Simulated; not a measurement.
SiN2H6: frequency calculation

- system: SiN2H6, SMILES NN[SiH3]
- method: HF/6-31G*, RHF

The geometry was optimised with HF/6-31G*. Figures and captions count atoms from 1; the log counts them from 0 in places.

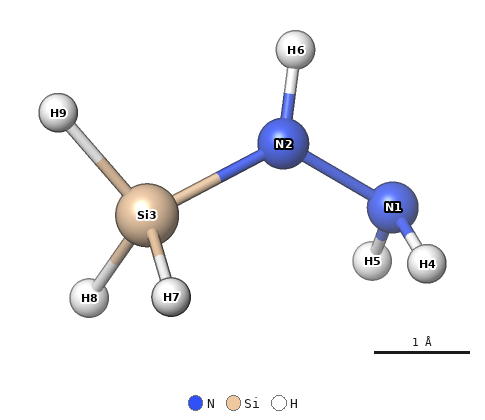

The structure as given in the input (ball-and-stick view, seen at a tilt; atoms are numbered from 1 in the order of the input).

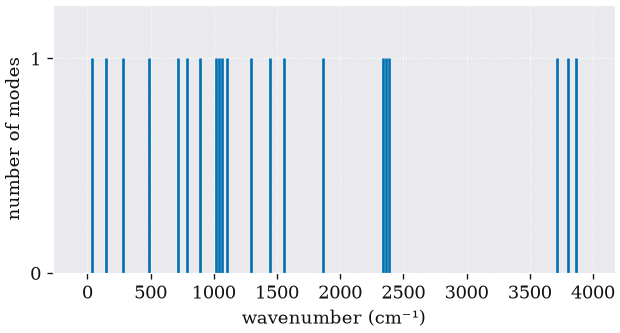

Harmonic vibrational wavenumbers from the force constants; neighbouring modes closer than 17 cm⁻¹ are counted in one stick. 21 modes from 32 to 3866 cm⁻¹, none imaginary.

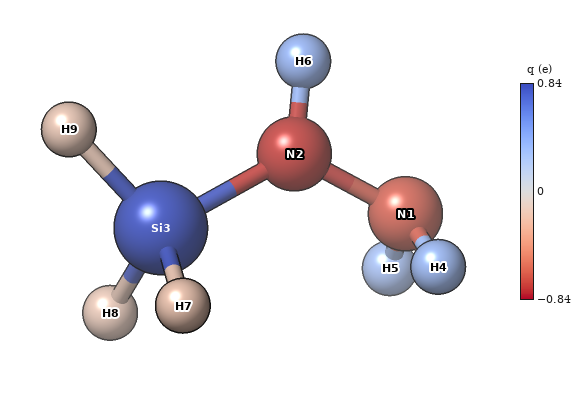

Mulliken charges, as the colour of each atom (ball-and-stick view, seen at a tilt; atoms are numbered from 1 in the order of the input; Mulliken charges depend strongly on the basis). By element: N −0.74 to −0.64, Si +0.80 and H −0.17 to +0.38 e.

The input and output of the run follow.

**Input**
```yaml
crystal:
  periodic: [false, false, false]
  atoms:
    - symbol: N
      position_ang: [-0.564838, 0.938674, -1.210367]
    - symbol: N
      position_ang: [-0.250523, 0.707057, 0.140315]
    - symbol: Si
      position_ang: [0.414054, -0.746553, 0.771117]
    - symbol: H
      position_ang: [0.249051, 0.823773, -1.782523]
    - symbol: H
      position_ang: [-1.267201, 0.294032, -1.516362]
    - symbol: H
      position_ang: [-0.414824, 1.515058, 0.696522]
    - symbol: H
      position_ang: [1.717753, -1.080641, 0.154028]
    - symbol: H
      position_ang: [-0.470648, -1.907045, 0.525528]
    - symbol: H
      position_ang: [0.587077, -0.544154, 2.221642]
basis:
  gaussian:
    orbitals: "6-31G*"
phonons:
  temperatures:
    t_min: 298.15
    t_max: 298.15
    t_step: 1
hamiltonian:
  xc: hf
```

Command:
```bash
dft run job.yaml --threads 1 --pin off --max-ram 3480MiB --events-out events.jsonl --progress --plain --runs-dir runs
```

**The program's output**
```
Functional definition: HF
  name "HF"
  exchange = exact_x
  correlation = 0
701 factors; integrals over basis functions are off by at most 7.2e-4 eV
mean field evaluation 1: about -10917.0973 eV, gradient 2.7e1 eV
mean field evaluation 2: about -10917.1609 eV, gradient 2.7e1 eV
mean field evaluation 4: about -10918.9740 eV, gradient 3.0e0 eV
mean field evaluation 8: about -10919.0009 eV, gradient 1.5e-1 eV
mean field -10919.00096849 eV, -401.2658844273 hartree, gradient 2.1e-5 eV, S^2 0.000000; 0 other end points of the search recorded, 0 dependent functions left out
the calculation of the forces begins
reference -10919.00096849 eV, -401.2658844273 hartree; 17, 17 occupied and 44, 44 virtual orbitals, 701 factors
these checks for a lower state are left out or cut short: stability, starts, cluster_reference, orbital_swaps, neighbouring_geometries, increment
701 factors; integrals over basis functions are off by at most 7.2e-4 eV
mean field evaluation 16: about -10919.0008 eV, gradient 2.7e-4 eV
mean field -10919.00075375 eV, -401.2658765358 hartree, gradient 2.3e-6 eV, S^2 0.000000; 0 other end points of the search recorded, 0 dependent functions left out
[... from here on the field's lines of each further geometry are left out, up to the last ...]
the calculation of the forces begins
reference -10919.00090683 eV, -401.2658821615 hartree; 17, 17 occupied and 44, 44 virtual orbitals, 701 factors
these checks for a lower state are left out or cut short: stability, starts, cluster_reference, orbital_swaps, neighbouring_geometries, increment
701 factors; integrals over basis functions are off by at most 7.1e-4 eV
mean field -10919.00090585 eV, -401.2658821254 hartree, gradient 9.2e-7 eV, S^2 0.000000; 0 other end points of the search recorded, 0 dependent functions left out
the calculation of the forces begins
reference -10919.00090585 eV, -401.2658821254 hartree; 17, 17 occupied and 44, 44 virtual orbitals, 701 factors
Total energy: -10919.00096849 eV, -401.2658844273 hartree
Atom 0 at    -0.564838     0.938674    -1.210367 Å, force     0.000414    -0.000572    -0.000026 eV/Å
Atom 1 at    -0.250523     0.707057     0.140315 Å, force    -0.000421     0.000970     0.000146 eV/Å
Atom 2 at     0.414054    -0.746553     0.771117 Å, force    -0.000028     0.000615     0.000424 eV/Å
Atom 3 at     0.249051     0.823773    -1.782523 Å, force    -0.000478     0.000020     0.000083 eV/Å
Atom 4 at    -1.267201     0.294032    -1.516362 Å, force     0.000344     0.000320     0.000009 eV/Å
Atom 5 at    -0.414824     1.515058     0.696522 Å, force     0.000289    -0.001204    -0.000317 eV/Å
Atom 6 at     1.717753    -1.080641     0.154028 Å, force    -0.000314    -0.000164    -0.000330 eV/Å
Atom 7 at    -0.470648    -1.907045     0.525528 Å, force     0.000293     0.000066    -0.000099 eV/Å
Atom 8 at     0.587077    -0.544154     2.221642 Å, force    -0.000098    -0.000050     0.000110 eV/Å
Dipole moment:     0.032552    -0.092777    -0.056295 e Å
Vibrations: 32.23 145.21 281.70 487.32 720.32 788.14 888.27 1018.42 1038.48 1067.19 1105.22 1293.34 1442.17 1557.41 1861.09 2338.09 2362.86 2389.06 3713.86 3806.14 3866.50 cm⁻¹, zero-point energy 1.996332 eV
```

**Results in brief**

| quantity | value |
| --- | --- |
| outcome | converged |
| total energy | −401.265884 hartree |
| basis functions | 61 |
| largest force | 0.001 eV/Å |
| zero-point energy | 0.073364 hartree |
| dipole moment | 0.54 D |
| wavenumbers, lowest and highest | 32 and 3866 cm⁻¹ |
| hardware | 1 thread of Intel Xeon (Granite Rapids), 16 GiB of memory available, shared host |
| wall time | 24 s |
| peak memory | 0.12 GiB |
